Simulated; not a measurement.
**Molecular dynamics of CH5BClN (part 1 of 5)**

- system: CH5BClN
- method: RKS PBE-D4/6-31G

It belongs to a series of runs on one base structure; here: dynamics from the last frame of an earlier run. Figures and captions count atoms from 1; the log counts them from 0 in places.

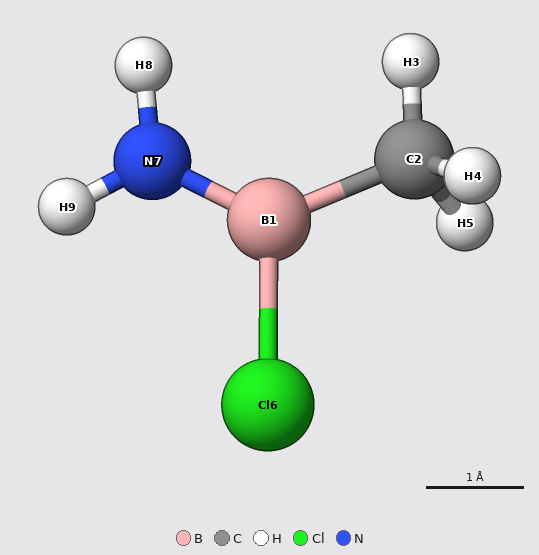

**Figure 1.** The starting structure (ball-and-stick view, seen at a tilt; atoms are numbered from 1 in the order of the input).

Input
```yaml
crystal:
  periodic: [false, false, false]
  atoms:
    - { symbol: B, position_ang: [-0.153243, 0.124362, 0.084287] }
    - { symbol: C, position_ang: [0.127178, 0.393212, 1.671646] }
    - { symbol: H, position_ang: [-0.722658, 0.215174, 2.222462] }
    - { symbol: H, position_ang: [0.9493, -0.204237, 2.09816] }
    - { symbol: H, position_ang: [0.544734, 1.472679, 1.681185] }
    - { symbol: Cl, position_ang: [1.46589, 0.327705, -1.022639] }
    - { symbol: "N", position_ang: [-1.367966, -0.113227, -0.556972] }
    - { symbol: H, position_ang: [-2.216792, -0.330205, -0.05999] }
    - { symbol: H, position_ang: [-1.439224, -0.276134, -1.549844] }
basis:
  gaussian: { orbitals: "6-31G" }
hamiltonian:
  xc: pbe
  dispersion: d4
md:
  timestep: 1.0
  n_steps: 166
  ensemble: nvt_nose_hoover
  temperature: 500.0
  initial_velocities: maxwell_boltzmann
  seed: 381421
  nose_hoover: { tau: 300.0, chain_length: 1 }
```

Command:
```bash
dft run input.yaml --threads 1 --pin off --max-ram 2048MiB --backend cpu --events-out ev --progress --plain --runs-dir out
```

Output
```
Engine: dft, aarch64-unknown-linux-gnu
Functional definition: PBE
  parameter kappa = 0.804
  parameter beta = 0.06672455060314922
  exchange = pbe_x(kappa = kappa, mu = beta*pi^2/3)
  correlation = pbe_c(beta = beta)
731 factors; integrals over basis functions are off by at most 1.7e-4 eV
mean field evaluation 1: about -15788.8483 eV, gradient 6.7e1 eV
mean field evaluation 2: about -15768.9766 eV, gradient 1.1e2 eV
mean field evaluation 4: about -15798.5440 eV, gradient 6.0e0 eV
mean field evaluation 8: about -15798.6223 eV, gradient 2.3e-1 eV
mean field -15798.62253929 eV, -580.5886696280 hartree, gradient 4.3e-5 eV, S^2 0.000000; 0 other end points of the search recorded, 0 dependent functions left out
the calculation of the forces begins
reference -15798.62256398 eV, -580.5886705351 hartree; 20, 20 occupied and 30, 30 virtual orbitals, 731 factors
md step     0: t =     0.00 fs  T =   500.0 K  F+E_penalty+E_count = -15798.77636386 eV  E_kin = 0.452410 eV  conserved = -15798.32395386 eV  (23 SCF iters)
these checks for a lower state are left out or cut short: starts, cluster_reference, orbital_swaps, neighbouring_geometries, increment
731 factors; integrals over basis functions are off by at most 1.6e-4 eV
mean field evaluation 16: about -15798.5810 eV, gradient 1.6e0 eV
mean field -15798.58204782 eV, -580.5871815938 hartree, gradient 5.5e-5 eV, S^2 0.000000; 0 other end points of the search recorded, 0 dependent functions left out
the calculation of the forces begins
reference -15798.58207243 eV, -580.5871824984 hartree; 20, 20 occupied and 30, 30 virtual orbitals, 731 factors
md step     1: t =     1.00 fs  T =   464.5 K  F+E_penalty+E_count = -15798.73610821 eV  E_kin = 0.420319 eV  conserved = -15798.31578960 eV  (24 SCF iters, 3 dispersion substeps)
[... from here on the SCF iterations and repeated set-up lines of each step are left out, up to the last step ...]
md step     2: t =     2.00 fs  T =   566.5 K  F+E_penalty+E_count = -15798.84002457 eV  E_kin = 0.512563 eV  conserved = -15798.32746244 eV  (23 SCF iters, 3 dispersion substeps)
md step     3: t =     3.00 fs  T =   658.0 K  F+E_penalty+E_count = -15798.93185117 eV  E_kin = 0.595359 eV  conserved = -15798.33649140 eV  (23 SCF iters, 3 dispersion substeps)
md step     4: t =     4.00 fs  T =   594.2 K  F+E_penalty+E_count = -15798.87001550 eV  E_kin = 0.537627 eV  conserved = -15798.33238376 eV  (24 SCF iters, 3 dispersion substeps)
md step     5: t =     5.00 fs  T =   419.4 K  F+E_penalty+E_count = -15798.70252175 eV  E_kin = 0.379480 eV  conserved = -15798.32303183 eV  (24 SCF iters, 3 dispersion substeps)
md step     6: t =     6.00 fs  T =   276.3 K  F+E_penalty+E_count = -15798.56725302 eV  E_kin = 0.250040 eV  conserved = -15798.31720036 eV  (24 SCF iters, 3 dispersion substeps)
md step     7: t =     7.00 fs  T =   259.8 K  F+E_penalty+E_count = -15798.55382332 eV  E_kin = 0.235043 eV  conserved = -15798.31876765 eV  (24 SCF iters, 3 dispersion substeps)
md step     8: t =     8.00 fs  T =   347.5 K  F+E_penalty+E_count = -15798.63980172 eV  E_kin = 0.314389 eV  conserved = -15798.32540320 eV  (24 SCF iters, 3 dispersion substeps)
md step     9: t =     9.00 fs  T =   432.5 K  F+E_penalty+E_count = -15798.72363910 eV  E_kin = 0.391375 eV  conserved = -15798.33226081 eV  (24 SCF iters, 3 dispersion substeps)
md step    10: t =    10.00 fs  T =   414.4 K  F+E_penalty+E_count = -15798.70750210 eV  E_kin = 0.374942 eV  conserved = -15798.33256498 eV  (24 SCF iters, 3 dispersion substeps)
md step    11: t =    11.00 fs  T =   316.4 K  F+E_penalty+E_count = -15798.60720735 eV  E_kin = 0.286240 eV  conserved = -15798.32098060 eV  (23 SCF iters, 3 dispersion substeps)
md step    12: t =    12.00 fs  T =   314.4 K  F+E_penalty+E_count = -15798.59937679 eV  E_kin = 0.284464 eV  conserved = -15798.31493520 eV  (24 SCF iters, 3 dispersion substeps)
md step    13: t =    13.00 fs  T =   474.6 K  F+E_penalty+E_count = -15798.75929328 eV  E_kin = 0.429424 eV  conserved = -15798.32990689 eV  (24 SCF iters, 3 dispersion substeps)
md step    14: t =    14.00 fs  T =   604.0 K  F+E_penalty+E_count = -15798.88379646 eV  E_kin = 0.546529 eV  conserved = -15798.33732518 eV  (24 SCF iters, 3 dispersion substeps)
md step    15: t =    15.00 fs  T =   571.1 K  F+E_penalty+E_count = -15798.84750271 eV  E_kin = 0.516728 eV  conserved = -15798.33085262 eV  (24 SCF iters, 3 dispersion substeps)
md step    16: t =    16.00 fs  T =   449.2 K  F+E_penalty+E_count = -15798.72907363 eV  E_kin = 0.406443 eV  conserved = -15798.32272532 eV  (24 SCF iters, 3 dispersion substeps)
md step    17: t =    17.00 fs  T =   364.3 K  F+E_penalty+E_count = -15798.64883456 eV  E_kin = 0.329661 eV  conserved = -15798.31928189 eV  (24 SCF iters, 3 dispersion substeps)
md step    18: t =    18.00 fs  T =   374.9 K  F+E_penalty+E_count = -15798.66045548 eV  E_kin = 0.339206 eV  conserved = -15798.32137220 eV  (23 SCF iters, 3 dispersion substeps)
md step    19: t =    19.00 fs  T =   454.2 K  F+E_penalty+E_count = -15798.73597480 eV  E_kin = 0.410962 eV  conserved = -15798.32515407 eV  (24 SCF iters, 3 dispersion substeps)
md step    20: t =    20.00 fs  T =   540.5 K  F+E_penalty+E_count = -15798.81804301 eV  E_kin = 0.489035 eV  conserved = -15798.32917181 eV  (24 SCF iters, 3 dispersion substeps)
md step    21: t =    21.00 fs  T =   567.7 K  F+E_penalty+E_count = -15798.84625942 eV  E_kin = 0.513652 eV  conserved = -15798.33279628 eV  (24 SCF iters, 3 dispersion substeps)
md step    22: t =    22.00 fs  T =   512.6 K  F+E_penalty+E_count = -15798.78889085 eV  E_kin = 0.463845 eV  conserved = -15798.32525728 eV  (23 SCF iters, 3 dispersion substeps)
md step    23: t =    23.00 fs  T =   491.9 K  F+E_penalty+E_count = -15798.76256043 eV  E_kin = 0.445059 eV  conserved = -15798.31773271 eV  (23 SCF iters, 3 dispersion substeps)
md step    24: t =    24.00 fs  T =   588.0 K  F+E_penalty+E_count = -15798.86039058 eV  E_kin = 0.531996 eV  conserved = -15798.32864809 eV  (23 SCF iters, 3 dispersion substeps)
md step    25: t =    25.00 fs  T =   668.1 K  F+E_penalty+E_count = -15798.93860292 eV  E_kin = 0.604512 eV  conserved = -15798.33436859 eV  (22 SCF iters, 3 dispersion substeps)
md step    26: t =    26.00 fs  T =   627.0 K  F+E_penalty+E_count = -15798.89697803 eV  E_kin = 0.567286 eV  conserved = -15798.32998998 eV  (22 SCF iters, 3 dispersion substeps)
md step    27: t =    27.00 fs  T =   506.4 K  F+E_penalty+E_count = -15798.78265598 eV  E_kin = 0.458174 eV  conserved = -15798.32479470 eV  (23 SCF iters, 3 dispersion substeps)
md step    28: t =    28.00 fs  T =   387.4 K  F+E_penalty+E_count = -15798.67181341 eV  E_kin = 0.350542 eV  conserved = -15798.32159622 eV  (23 SCF iters, 3 dispersion substeps)
md step    29: t =    29.00 fs  T =   328.9 K  F+E_penalty+E_count = -15798.61716901 eV  E_kin = 0.297610 eV  conserved = -15798.31989446 eV  (24 SCF iters, 3 dispersion substeps)
md step    30: t =    30.00 fs  T =   355.5 K  F+E_penalty+E_count = -15798.64348323 eV  E_kin = 0.321655 eV  conserved = -15798.32217663 eV  (24 SCF iters, 3 dispersion substeps)
md step    31: t =    31.00 fs  T =   424.5 K  F+E_penalty+E_count = -15798.71279298 eV  E_kin = 0.384128 eV  conserved = -15798.32903030 eV  (24 SCF iters, 3 dispersion substeps)
md step    32: t =    32.00 fs  T =   435.3 K  F+E_penalty+E_count = -15798.72645220 eV  E_kin = 0.393865 eV  conserved = -15798.33297179 eV  (24 SCF iters, 3 dispersion substeps)
md step    33: t =    33.00 fs  T =   347.6 K  F+E_penalty+E_count = -15798.63966956 eV  E_kin = 0.314552 eV  conserved = -15798.32552197 eV  (24 SCF iters, 3 dispersion substeps)
md step    34: t =    34.00 fs  T =   284.6 K  F+E_penalty+E_count = -15798.57213854 eV  E_kin = 0.257490 eV  conserved = -15798.31506954 eV  (24 SCF iters, 3 dispersion substeps)
md step    35: t =    35.00 fs  T =   377.9 K  F+E_penalty+E_count = -15798.66430873 eV  E_kin = 0.341901 eV  conserved = -15798.32284982 eV  (24 SCF iters, 3 dispersion substeps)
md step    36: t =    36.00 fs  T =   527.5 K  F+E_penalty+E_count = -15798.81128334 eV  E_kin = 0.477333 eV  conserved = -15798.33442370 eV  (23 SCF iters, 3 dispersion substeps)
md step    37: t =    37.00 fs  T =   560.2 K  F+E_penalty+E_count = -15798.83980299 eV  E_kin = 0.506890 eV  conserved = -15798.33342251 eV  (24 SCF iters, 3 dispersion substeps)
md step    38: t =    38.00 fs  T =   470.1 K  F+E_penalty+E_count = -15798.74971454 eV  E_kin = 0.425396 eV  conserved = -15798.32486183 eV  (23 SCF iters, 3 dispersion substeps)
md step    39: t =    39.00 fs  T =   380.2 K  F+E_penalty+E_count = -15798.66232028 eV  E_kin = 0.343967 eV  conserved = -15798.31892412 eV  (24 SCF iters, 3 dispersion substeps)
md step    40: t =    40.00 fs  T =   381.4 K  F+E_penalty+E_count = -15798.66550006 eV  E_kin = 0.345133 eV  conserved = -15798.32096526 eV  (24 SCF iters, 3 dispersion substeps)
md step    41: t =    41.00 fs  T =   451.6 K  F+E_penalty+E_count = -15798.73365375 eV  E_kin = 0.408607 eV  conserved = -15798.32567654 eV  (24 SCF iters, 3 dispersion substeps)
md step    42: t =    42.00 fs  T =   517.4 K  F+E_penalty+E_count = -15798.79605408 eV  E_kin = 0.468197 eV  conserved = -15798.32852389 eV  (22 SCF iters, 3 dispersion substeps)
md step    43: t =    43.00 fs  T =   529.4 K  F+E_penalty+E_count = -15798.80792959 eV  E_kin = 0.479029 eV  conserved = -15798.32960821 eV  (24 SCF iters, 3 dispersion substeps)
md step    44: t =    44.00 fs  T =   486.5 K  F+E_penalty+E_count = -15798.76457576 eV  E_kin = 0.440200 eV  conserved = -15798.32512203 eV  (24 SCF iters, 3 dispersion substeps)
md step    45: t =    45.00 fs  T =   470.5 K  F+E_penalty+E_count = -15798.74346026 eV  E_kin = 0.425753 eV  conserved = -15798.31848978 eV  (24 SCF iters, 3 dispersion substeps)
md step    46: t =    46.00 fs  T =   553.5 K  F+E_penalty+E_count = -15798.82671717 eV  E_kin = 0.500819 eV  conserved = -15798.32672024 eV  (23 SCF iters, 3 dispersion substeps)
md step    47: t =    47.00 fs  T =   627.6 K  F+E_penalty+E_count = -15798.90242936 eV  E_kin = 0.567895 eV  conserved = -15798.33540058 eV  (23 SCF iters, 3 dispersion substeps)
md step    48: t =    48.00 fs  T =   575.9 K  F+E_penalty+E_count = -15798.84938619 eV  E_kin = 0.521103 eV  conserved = -15798.32919189 eV  (24 SCF iters, 3 dispersion substeps)
md step    49: t =    49.00 fs  T =   465.8 K  F+E_penalty+E_count = -15798.74259021 eV  E_kin = 0.421421 eV  conserved = -15798.32211312 eV  (23 SCF iters, 3 dispersion substeps)
md step    50: t =    50.00 fs  T =   398.8 K  F+E_penalty+E_count = -15798.68246525 eV  E_kin = 0.360873 eV  conserved = -15798.32256585 eV  (23 SCF iters, 3 dispersion substeps)
md step    51: t =    51.00 fs  T =   382.9 K  F+E_penalty+E_count = -15798.66952141 eV  E_kin = 0.346458 eV  conserved = -15798.32406459 eV  (24 SCF iters, 3 dispersion substeps)
md step    52: t =    52.00 fs  T =   395.5 K  F+E_penalty+E_count = -15798.68064656 eV  E_kin = 0.357852 eV  conserved = -15798.32382613 eV  (23 SCF iters, 3 dispersion substeps)
md step    53: t =    53.00 fs  T =   428.8 K  F+E_penalty+E_count = -15798.71261068 eV  E_kin = 0.387943 eV  conserved = -15798.32573269 eV  (24 SCF iters, 3 dispersion substeps)
md step    54: t =    54.00 fs  T =   450.3 K  F+E_penalty+E_count = -15798.73627591 eV  E_kin = 0.407478 eV  conserved = -15798.32990060 eV  (23 SCF iters, 3 dispersion substeps)
md step    55: t =    55.00 fs  T =   418.1 K  F+E_penalty+E_count = -15798.70454034 eV  E_kin = 0.378290 eV  conserved = -15798.32738972 eV  (24 SCF iters, 3 dispersion substeps)
md step    56: t =    56.00 fs  T =   388.4 K  F+E_penalty+E_count = -15798.66913675 eV  E_kin = 0.351403 eV  conserved = -15798.31890919 eV  (24 SCF iters, 3 dispersion substeps)
md step    57: t =    57.00 fs  T =   462.6 K  F+E_penalty+E_count = -15798.74147160 eV  E_kin = 0.418549 eV  conserved = -15798.32413858 eV  (24 SCF iters, 3 dispersion substeps)
md step    58: t =    58.00 fs  T =   576.5 K  F+E_penalty+E_count = -15798.85301355 eV  E_kin = 0.521632 eV  conserved = -15798.33264655 eV  (24 SCF iters, 3 dispersion substeps)
md step    59: t =    59.00 fs  T =   604.4 K  F+E_penalty+E_count = -15798.87668889 eV  E_kin = 0.546866 eV  conserved = -15798.33114249 eV  (23 SCF iters, 3 dispersion substeps)
md step    60: t =    60.00 fs  T =   545.0 K  F+E_penalty+E_count = -15798.81781413 eV  E_kin = 0.493125 eV  conserved = -15798.32605980 eV  (23 SCF iters, 3 dispersion substeps)
md step    61: t =    61.00 fs  T =   469.0 K  F+E_penalty+E_count = -15798.74618513 eV  E_kin = 0.424373 eV  conserved = -15798.32322675 eV  (25 SCF iters, 3 dispersion substeps)
md step    62: t =    62.00 fs  T =   427.6 K  F+E_penalty+E_count = -15798.70778655 eV  E_kin = 0.386883 eV  conserved = -15798.32235810 eV  (24 SCF iters, 3 dispersion substeps)
md step    63: t =    63.00 fs  T =   435.7 K  F+E_penalty+E_count = -15798.71623729 eV  E_kin = 0.394216 eV  conserved = -15798.32351437 eV  (24 SCF iters, 3 dispersion substeps)
md step    64: t =    64.00 fs  T =   468.0 K  F+E_penalty+E_count = -15798.74992715 eV  E_kin = 0.423471 eV  conserved = -15798.32799139 eV  (24 SCF iters, 3 dispersion substeps)
md step    65: t =    65.00 fs  T =   456.0 K  F+E_penalty+E_count = -15798.74283564 eV  E_kin = 0.412579 eV  conserved = -15798.33183570 eV  (22 SCF iters, 3 dispersion substeps)
md step    66: t =    66.00 fs  T =   362.8 K  F+E_penalty+E_count = -15798.65248156 eV  E_kin = 0.328293 eV  conserved = -15798.32580744 eV  (23 SCF iters, 3 dispersion substeps)
md step    67: t =    67.00 fs  T =   289.6 K  F+E_penalty+E_count = -15798.57691218 eV  E_kin = 0.262068 eV  conserved = -15798.31649601 eV  (24 SCF iters, 3 dispersion substeps)
md step    68: t =    68.00 fs  T =   350.5 K  F+E_penalty+E_count = -15798.63939725 eV  E_kin = 0.317114 eV  conserved = -15798.32397062 eV  (24 SCF iters, 3 dispersion substeps)
md step    69: t =    69.00 fs  T =   453.3 K  F+E_penalty+E_count = -15798.74142788 eV  E_kin = 0.410147 eV  conserved = -15798.33301495 eV  (23 SCF iters, 3 dispersion substeps)
md step    70: t =    70.00 fs  T =   467.7 K  F+E_penalty+E_count = -15798.75025363 eV  E_kin = 0.423146 eV  conserved = -15798.32889582 eV  (24 SCF iters, 3 dispersion substeps)
md step    71: t =    71.00 fs  T =   424.8 K  F+E_penalty+E_count = -15798.70594587 eV  E_kin = 0.384348 eV  conserved = -15798.32343977 eV  (24 SCF iters, 3 dispersion substeps)
md step    72: t =    72.00 fs  T =   401.8 K  F+E_penalty+E_count = -15798.68472250 eV  E_kin = 0.363574 eV  conserved = -15798.32304050 eV  (24 SCF iters, 3 dispersion substeps)
md step    73: t =    73.00 fs  T =   415.6 K  F+E_penalty+E_count = -15798.69802311 eV  E_kin = 0.376000 eV  conserved = -15798.32396673 eV  (24 SCF iters, 3 dispersion substeps)
md step    74: t =    74.00 fs  T =   450.5 K  F+E_penalty+E_count = -15798.73063231 eV  E_kin = 0.407588 eV  conserved = -15798.32504463 eV  (24 SCF iters, 3 dispersion substeps)
md step    75: t =    75.00 fs  T =   486.1 K  F+E_penalty+E_count = -15798.76408564 eV  E_kin = 0.439870 eV  conserved = -15798.32627761 eV  (24 SCF iters, 3 dispersion substeps)
md step    76: t =    76.00 fs  T =   504.2 K  F+E_penalty+E_count = -15798.78112559 eV  E_kin = 0.456165 eV  conserved = -15798.32708729 eV  (24 SCF iters, 3 dispersion substeps)
md step    77: t =    77.00 fs  T =   497.1 K  F+E_penalty+E_count = -15798.77435747 eV  E_kin = 0.449788 eV  conserved = -15798.32676302 eV  (24 SCF iters, 3 dispersion substeps)
md step    78: t =    78.00 fs  T =   484.0 K  F+E_penalty+E_count = -15798.75910722 eV  E_kin = 0.437944 eV  conserved = -15798.32342148 eV  (23 SCF iters, 3 dispersion substeps)
md step    79: t =    79.00 fs  T =   510.7 K  F+E_penalty+E_count = -15798.78351324 eV  E_kin = 0.462116 eV  conserved = -15798.32372173 eV  (24 SCF iters, 3 dispersion substeps)
md step    80: t =    80.00 fs  T =   569.5 K  F+E_penalty+E_count = -15798.84122585 eV  E_kin = 0.515289 eV  conserved = -15798.32833279 eV  (24 SCF iters, 3 dispersion substeps)
md step    81: t =    81.00 fs  T =   603.2 K  F+E_penalty+E_count = -15798.87061427 eV  E_kin = 0.545804 eV  conserved = -15798.32728190 eV  (24 SCF iters, 3 dispersion substeps)
md step    82: t =    82.00 fs  T =   608.7 K  F+E_penalty+E_count = -15798.87402774 eV  E_kin = 0.550777 eV  conserved = -15798.32579858 eV  (24 SCF iters, 3 dispersion substeps)
md step    83: t =    83.00 fs  T =   599.1 K  F+E_penalty+E_count = -15798.86657793 eV  E_kin = 0.542097 eV  conserved = -15798.32710166 eV  (25 SCF iters, 3 dispersion substeps)
md step    84: t =    84.00 fs  T =   560.8 K  F+E_penalty+E_count = -15798.83142940 eV  E_kin = 0.507386 eV  conserved = -15798.32673239 eV  (23 SCF iters, 3 dispersion substeps)
md step    85: t =    85.00 fs  T =   502.1 K  F+E_penalty+E_count = -15798.77506047 eV  E_kin = 0.454270 eV  conserved = -15798.32354089 eV  (23 SCF iters, 3 dispersion substeps)
md step    86: t =    86.00 fs  T =   467.4 K  F+E_penalty+E_count = -15798.74256287 eV  E_kin = 0.422950 eV  conserved = -15798.32241919 eV  (23 SCF iters, 3 dispersion substeps)
md step    87: t =    87.00 fs  T =   469.5 K  F+E_penalty+E_count = -15798.74862569 eV  E_kin = 0.424798 eV  conserved = -15798.32668772 eV  (24 SCF iters, 3 dispersion substeps)
md step    88: t =    88.00 fs  T =   455.8 K  F+E_penalty+E_count = -15798.73839851 eV  E_kin = 0.412414 eV  conserved = -15798.32889914 eV  (24 SCF iters, 3 dispersion substeps)
md step    89: t =    89.00 fs  T =   406.4 K  F+E_penalty+E_count = -15798.68892076 eV  E_kin = 0.367683 eV  conserved = -15798.32420425 eV  (23 SCF iters, 3 dispersion substeps)
md step    90: t =    90.00 fs  T =   378.5 K  F+E_penalty+E_count = -15798.66327318 eV  E_kin = 0.342432 eV  conserved = -15798.32385578 eV  (24 SCF iters, 3 dispersion substeps)
md step    91: t =    91.00 fs  T =   385.2 K  F+E_penalty+E_count = -15798.67225398 eV  E_kin = 0.348526 eV  conserved = -15798.32679098 eV  (23 SCF iters, 3 dispersion substeps)
md step    92: t =    92.00 fs  T =   397.1 K  F+E_penalty+E_count = -15798.68114075 eV  E_kin = 0.359300 eV  conserved = -15798.32495553 eV  (23 SCF iters, 3 dispersion substeps)
md step    93: t =    93.00 fs  T =   416.7 K  F+E_penalty+E_count = -15798.70064321 eV  E_kin = 0.377040 eV  conserved = -15798.32677363 eV  (24 SCF iters, 3 dispersion substeps)
md step    94: t =    94.00 fs  T =   416.7 K  F+E_penalty+E_count = -15798.70275161 eV  E_kin = 0.377050 eV  conserved = -15798.32893005 eV  (24 SCF iters, 3 dispersion substeps)
md step    95: t =    95.00 fs  T =   373.5 K  F+E_penalty+E_count = -15798.65971648 eV  E_kin = 0.337957 eV  conserved = -15798.32504418 eV  (23 SCF iters, 3 dispersion substeps)
md step    96: t =    96.00 fs  T =   334.0 K  F+E_penalty+E_count = -15798.62106459 eV  E_kin = 0.302187 eV  conserved = -15798.32221490 eV  (23 SCF iters, 3 dispersion substeps)
```

Timing: the PBE-D4/6-31G dynamics run behind this (9 atoms in its input) took 5.2 min (wall time) on one thread of Arm Neoverse V1, with a peak memory of 0.096 GiB. The host was shared, and the program was a development build.
